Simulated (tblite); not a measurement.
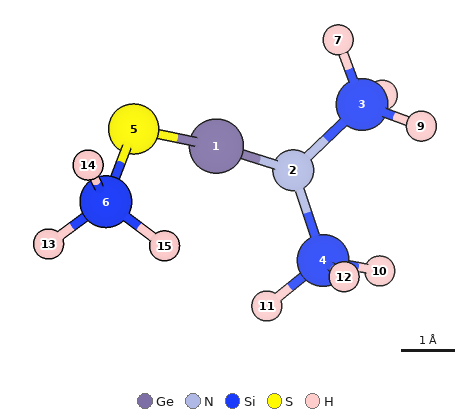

Fig. 1: The starting structure (ball-and-stick view, seen at a tilt; atoms are numbered from 1 in the order of the input). Sticks mark near contacts. Bond lengths as drawn: Ge–N 1.90 Å, Ge–S 2.25 Å, H–Si 1.40 to 1.44 Å, N–Si 1.82 Å and S–Si 2.16 Å.

Run report: GeSi$_{3}$NH$_{9}$S, geometry relaxation (part 1 of 2)

- system: GeSi$_{3}$NH$_{9}$S, multiplicity 3, SMILES [SiH3][S][Ge][N]([SiH3])[SiH3]
- method: GFN2-xTB geometry optimisation, gas phase (tblite 0.8.0)

Input
```
{"job": {"kind": "relax", "xc": "GFN2-xTB", "basis": "xTB"}, "charge": 0, "multiplicity": 3}
Ge    -0.714967     0.509980    -0.478108
N      1.150574     0.490928    -0.134241
Si     1.701434     1.567000     1.232767
Si     1.982544    -1.122070    -0.244505
S     -2.934488     0.209756    -0.697329
Si    -3.952359    -1.691937    -0.710203
H      0.663104     2.460888     1.601191
H      2.852531     2.311281     0.829224
H      2.036483     0.779486     2.365974
H      3.377274    -0.971140     0.006372
H      1.817534    -1.646210    -1.571973
H      1.420752    -2.016473     0.678058
H     -4.122745    -2.143605    -2.050632
H     -5.214574    -1.579633    -0.069297
H     -3.168623    -2.651387     0.009052
```

The first line tells a small driver script what to run in tblite; the rest is the geometry in Å.

Hardware: 1 CPU thread, shared host.

Launched with:
```bash
OMP_NUM_THREADS=1 python <driver script> task.json out
```

Output
```
step      E/eV     max force
  0    -486.07752    2.453
  1    -486.36557    1.556
  2    -486.53837    1.238
  3    -486.60054    1.098
  4    -486.72110    0.442
  5    -486.73480    0.265
  6    -486.74652    0.229
  7    -486.75789    0.360
  8    -486.76969    0.341
  9    -486.78031    0.400
 10    -486.79126    0.416
 11    -486.80443    0.403
 12    -486.81909    0.444
 13    -486.83156    0.276
 14    -486.84313    0.288
 15    -486.85773    0.305
 16    -486.87380    0.473
 17    -486.88946    0.412
 18    -486.90451    0.300
 19    -486.91795    0.366
 20    -486.93543    0.381
 21    -486.95556    0.473
 22    -486.97520    0.362
 23    -486.98955    0.304
 24    -486.99999    0.388
 25    -487.01067    0.388
 26    -487.02396    0.356
 27    -487.04310    0.376
 28    -487.05386    0.375
 29    -487.07417    0.345
 30    -487.08373    0.221
 31    -487.08862    0.180
 32    -487.09350    0.231
 33    -487.10085    0.409
 34    -487.11168    0.465
 35    -487.12107    0.287
 36    -487.12610    0.162
 37    -487.12903    0.150
 38    -487.13269    0.288
 39    -487.13977    0.407
 40    -487.15100    0.407
 41    -487.16315    0.340
 42    -487.17085    0.199
 43    -487.17503    0.156
 44    -487.17768    0.154
 45    -487.18017    0.126
 46    -487.18454    0.157
 47    -487.18886    0.188
 48    -487.19272    0.211
 49    -487.19508    0.123
 50    -487.19607    0.055
 51    -487.19656    0.062
 52    -487.19726    0.091
 53    -487.19835    0.111
 54    -487.19964    0.083
 55    -487.20061    0.051
 56    -487.20117    0.055
 57    -487.20167    0.066
 58    -487.20249    0.084
 59    -487.20398    0.089
 60    -487.20657    0.107
 61    -487.21062    0.121
 62    -487.21561    0.138
 63    -487.21969    0.146
 64    -487.22352    0.145
 65    -487.22823    0.141
 66    -487.23235    0.150
 67    -487.24103    0.212
 68    -487.24953    0.237
 69    -487.25853    0.264
 70    -487.26651    0.330
 71    -487.27961    0.231
 72    -487.28840    0.197
 73    -487.29202    0.122
 74    -487.29444    0.121
 75    -487.29564    0.095
 76    -487.29753    0.110
 77    -487.30056    0.120
 78    -487.30410    0.124
 79    -487.30666    0.114
 80    -487.30862    0.094
 81    -487.31020    0.092
 82    -487.31152    0.086
 83    -487.31295    0.106
 84    -487.31474    0.092
 85    -487.31661    0.087
 86    -487.31810    0.100
 87    -487.31924    0.088
 88    -487.32021    0.068
 89    -487.32114    0.085
 90    -487.32204    0.075
 91    -487.32284    0.070
 92    -487.32348    0.062
 93    -487.32392    0.044
 94    -487.32425    0.039
 95    -487.32457    0.053
 96    -487.32507    0.069
 97    -487.32598    0.085
 98    -487.32771    0.124
 99    -487.33040    0.201
100    -487.33362    0.213
101    -487.34059    0.163
102    -487.34270    0.113
103    -487.34603    0.147
104    -487.34535    0.180
105    -487.34968    0.135
106    -487.35161    0.093
107    -487.35342    0.057
108    -487.35425    0.058
109    -487.35467    0.053
110    -487.35514    0.038
111    -487.35561    0.035
112    -487.35603    0.034
113    -487.35633    0.039
114    -487.35653    0.036
115    -487.35670    0.030
116    -487.35689    0.031
117    -487.35709    0.039
118    -487.35731    0.038
119    -487.35751    0.045
120    -487.35770    0.045
121    -487.35789    0.036
122    -487.35812    0.038
123    -487.35840    0.048
124    -487.35868    0.048
125    -487.35889    0.037
126    -487.35902    0.038
127    -487.35914    0.038
128    -487.35928    0.029
129    -487.35943    0.029
130    -487.35955    0.024
131    -487.35965    0.023
132    -487.35977    0.030
133    -487.35996    0.051
134    -487.36024    0.069
135    -487.36053    0.061
136    -487.36075    0.030
137    -487.36091    0.036
138    -487.36108    0.046
139    -487.36139    0.067
140    -487.36201    0.094
141    -487.36314    0.145
142    -487.36479    0.178
143    -487.36682    0.170
144    -487.36900    0.127
145    -487.37060    0.127
146    -487.36976    0.221
147    -487.37291    0.123
148    -487.37402    0.096
149    -487.37814    0.130
150    -487.37981    0.144
151    -487.38369    0.142
152    -487.38662    0.098
153    -487.38826    0.115
154    -487.39021    0.130
155    -487.39468    0.259
156    -487.39296    0.473
157    -487.39895    0.361
158    -487.40113    0.309
159    -487.40474    0.247
160    -487.40792    0.152
161    -487.40983    0.100
162    -487.41134    0.079
163    -487.41224    0.069
164    -487.41351    0.075
165    -487.41470    0.081
166    -487.41586    0.077
167    -487.41672    0.059
168    -487.41726    0.046
169    -487.41760    0.048
170    -487.41788    0.040
171    -487.41817    0.034
172    -487.41843    0.026
173    -487.41863    0.027
174    -487.41875    0.030
175    -487.41883    0.023
176    -487.41889    0.015
177    -487.41894    0.016
178    -487.41900    0.022
179    -487.41905    0.028
180    -487.41911    0.029
181    -487.41918    0.027
182    -487.41926    0.025
183    -487.41934    0.024
184    -487.41942    0.027
185    -487.41949    0.029
186    -487.41956    0.025
187    -487.41964    0.021
188    -487.41972    0.021
189    -487.41982    0.021
190    -487.41991    0.023
191    -487.41999    0.023
192    -487.42006    0.020
193    -487.42012    0.019
194    -487.42020    0.034
195    -487.42031    0.046
196    -487.42044    0.043
197    -487.42054    0.022
198    -487.42059    0.015
199    -487.42064    0.018
200    -487.42071    0.031
201    -487.42071    0.031
202    -487.42261    0.069
203    -487.42325    0.033
204    -487.42409    0.108
205    -487.42557    0.062
206    -487.42701    0.049
207    -487.42764    0.113
208    -487.42949    0.059
209    -487.43015    0.095
210    -487.43042    0.064
211    -487.43052    0.080
212    -487.43073    0.058
213    -487.42976    0.087
214    -487.43115    0.050
215    -487.43114    0.048
216    -487.43133    0.016
217    -487.43135    0.011
218    -487.43138    0.009
219    -487.43139    0.009
220    -487.43140    0.009
221    -487.43140    0.005
```

Trajectory as extended XYZ (Å, eV, eV/Å), 15 of the 26 frames kept, from step=0 to step=221
```
15
Properties=species:S:1:pos:R:3:forces:R:3 step=0 energy=-486.07752
Ge   -0.7150    0.5100   -0.4781    0.8280  -0.4670  -0.7260
N     1.1506    0.4909   -0.1342    1.7160  -0.0780   1.7510
Si    1.7014    1.5670    1.2328   -0.2140  -0.9760  -1.5820
Si    1.9825   -1.1221   -0.2445   -0.7750   1.8140  -0.7540
S    -2.9345    0.2098   -0.6973   -1.6670   0.3050   0.2320
Si   -3.9524   -1.6919   -0.7102    0.4740  -0.1800  -0.1180
H     0.6631    2.4609    1.6012   -0.8350   0.5840   0.0990
H     2.8525    2.3113    0.8292    0.5890   0.2880  -0.3660
H     2.0365    0.7795    2.3660    0.1950  -0.6530   0.7480
H     3.3773   -0.9711    0.0064    0.7750   0.2880   0.2210
H     1.8175   -1.6462   -1.5720   -0.2010  -0.0180  -0.5610
H     1.4208   -2.0165    0.6781   -0.6150  -0.8880   1.0560
H    -4.1227   -2.1436   -2.0506   -0.0360  -0.0940  -0.7330
H    -5.2146   -1.5796   -0.0693   -0.6750   0.3900   0.4050
H    -3.1686   -2.6514    0.0091    0.4390  -0.3150   0.3300
15
Properties=species:S:1:pos:R:3:forces:R:3 step=18 energy=-486.90451
Ge   -0.6178    0.4838   -0.9502    0.2830   0.0670   0.0740
N     1.0604    0.3252    0.1803   -0.2570   0.0700  -0.0070
Si    1.6819    1.5479    1.2512   -0.0100  -0.0490  -0.0540
Si    1.9336   -1.1299   -0.2067   -0.0740   0.1510  -0.0070
S    -2.9152    0.2202   -0.4641   -0.1170  -0.0730   0.0930
Si   -3.9335   -1.7156   -0.6860    0.1770   0.0840   0.0160
H     0.5735    2.4854    1.4668    0.1130  -0.0530  -0.0230
H     2.8969    2.2051    0.7228   -0.2290  -0.0620  -0.0580
H     2.1031    0.8519    2.4814   -0.1300   0.0350  -0.0720
H     3.3613   -0.9200    0.0361    0.0480   0.0040   0.0160
H     1.7228   -1.4112   -1.6300    0.0290  -0.0920   0.0360
H     1.4088   -2.1433    0.7082   -0.0260  -0.1450  -0.0520
H    -4.0622   -2.0805   -2.0861    0.0690   0.0860  -0.1220
H    -5.2500   -1.5789   -0.0841    0.0600   0.1520   0.0620
H    -3.0693   -2.6332    0.0267    0.0640  -0.1730   0.0980
15
Properties=species:S:1:pos:R:3:forces:R:3 step=36 energy=-487.12610
Ge   -0.5560    0.6340   -1.0591   -0.0680   0.0160  -0.0770
N     0.8429    0.1996    0.1985    0.0250   0.0260  -0.1010
Si    1.4754    1.4937    1.1723   -0.0080  -0.0270   0.0180
Si    1.8196   -1.1836   -0.2020   -0.0220   0.0180  -0.0200
S    -2.5640    0.1703   -0.0690   -0.0420  -0.0300   0.0280
Si   -3.6530   -1.6567   -0.6049    0.0760   0.0190   0.0240
H     0.4271    2.4828    1.3917   -0.0470   0.0070  -0.0570
H     2.6353    2.0401    0.4575   -0.0220   0.0870   0.0470
H     1.8902    0.8847    2.4355    0.0500  -0.0300   0.0460
H     3.1975   -0.8604    0.1797    0.0100  -0.0950  -0.0830
H     1.6915   -1.4333   -1.6472    0.0770  -0.0100   0.1420
H     1.3187   -2.3055    0.5897   -0.0610  -0.0440  -0.0010
H    -3.6784   -1.7995   -2.0550    0.0030   0.1080   0.0000
H    -4.9412   -1.3406   -0.0114   -0.0210  -0.0420  -0.0300
H    -3.0111   -2.8188   -0.0099    0.0500  -0.0020   0.0640
15
Properties=species:S:1:pos:R:3:forces:R:3 step=45 energy=-487.18017
Ge   -0.6073    0.6136   -1.1327    0.0690   0.0460  -0.0030
N     0.8542    0.2306    0.0756    0.0230  -0.1240  -0.0110
Si    1.3995    1.4982    1.1291    0.0250  -0.0820  -0.0350
Si    1.7717   -1.2181   -0.2033    0.0270  -0.0100  -0.1020
S    -2.4792    0.1650    0.1452    0.0080  -0.0510  -0.0330
Si   -3.5243   -1.6083   -0.5434    0.0380   0.0530   0.0260
H     0.2636    2.3906    1.3090   -0.0020   0.0800   0.0420
H     2.5665    2.1277    0.5072   -0.0120   0.1160  -0.0420
H     1.8411    0.8517    2.3662   -0.0390  -0.0090   0.0660
H     3.1662   -0.9954    0.1935   -0.0460  -0.0170   0.0170
H     1.7237   -1.4992   -1.6451   -0.0170  -0.0230   0.0800
H     1.1704   -2.2909    0.5954   -0.0340   0.0310  -0.0380
H    -3.4835   -1.5864   -2.0006    0.0160   0.0210  -0.0140
H    -4.8520   -1.3526   -0.0199   -0.1040  -0.0620   0.0240
H    -2.9160   -2.8196   -0.0099    0.0480   0.0320   0.0210
15
Properties=species:S:1:pos:R:3:forces:R:3 step=63 energy=-487.21969
Ge   -0.5495    0.6886   -1.2562    0.0350   0.0420   0.0290
N     0.8659    0.1898   -0.0166   -0.1340  -0.0270   0.0140
Si    1.2474    1.4963    1.0609    0.0630  -0.0130   0.0510
Si    1.6328   -1.3495   -0.2047   -0.0200   0.0470  -0.1200
S    -2.2886    0.2597    0.3066   -0.0410   0.0920  -0.0320
Si   -3.2343   -1.4964   -0.4780    0.0070  -0.0240   0.0140
H     0.0492    2.2580    1.4026   -0.0300   0.0130  -0.0710
H     2.2818    2.2926    0.3941   -0.0400   0.0500  -0.0360
H     1.7818    0.9046    2.2891    0.1010  -0.0880   0.0590
H     2.9865   -1.3009    0.3468   -0.0180   0.0000   0.0110
H     1.6283   -1.5896   -1.6528    0.0960  -0.0340  -0.0050
H     0.8194   -2.3791    0.4436   -0.0560  -0.0040   0.0970
H    -3.2606   -1.3801   -1.9329    0.0350  -0.0220  -0.0040
H    -4.5958   -1.4518    0.0439    0.0250  -0.0390   0.0540
H    -2.4700   -2.6352    0.0198   -0.0230   0.0080  -0.0610
```

Cost: the GFN2-xTB geometry optimisation behind this (15 atoms in its input) took 11 s on one thread of AMD EPYC 9R45. The machine was shared with other jobs, which can slow a run.
